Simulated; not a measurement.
# Layer-resolved density of states of Cl/Fe(110)

The density of states of Cl/Fe(110), projected onto the atoms of each layer (PBEsol, 7 × 7 k-points in the plane). Symbols along the top name the layers, the dashed line is the Fermi level. The brightest or darkest 1 % of values share one colour.

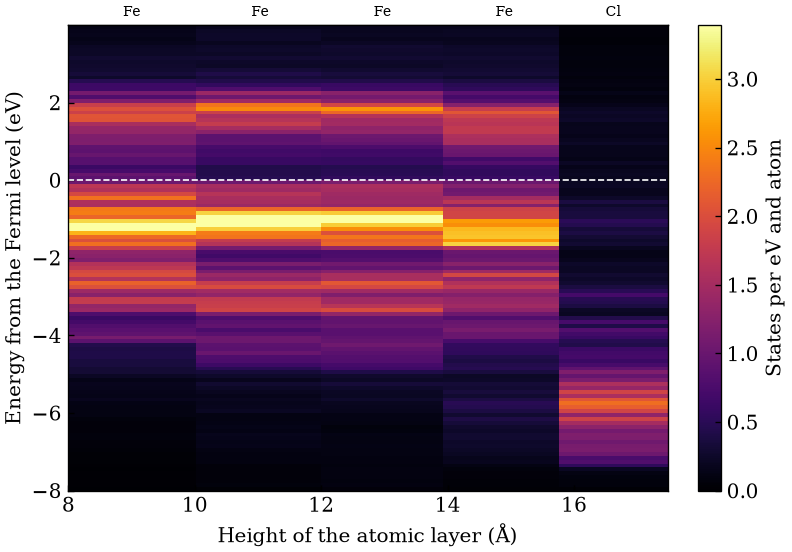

The filled Cl states in this window gather around −5.8 eV: 44 % of them lie within 0.75 eV of it. Within 1 eV of the Fermi level the Fe layer at 9.0 Å has the most states, 1.39 per eV and atom, and the Cl layer at 16.6 Å the fewest, 0.23. There is one Cl atom to 11.6 Å² of surface. Cl sits on the upper face alone. The lower face is bare.

Values given without a source come from calculations.

Cost of the run (relaxation of atoms and DOS, PBEsol, spin-polarised, Fe8Cl, 18 atoms, k-mesh 7×7×1, cutoff 420 eV): 19 min of wall time on 4 threads of Arm Neoverse V1, shared host.
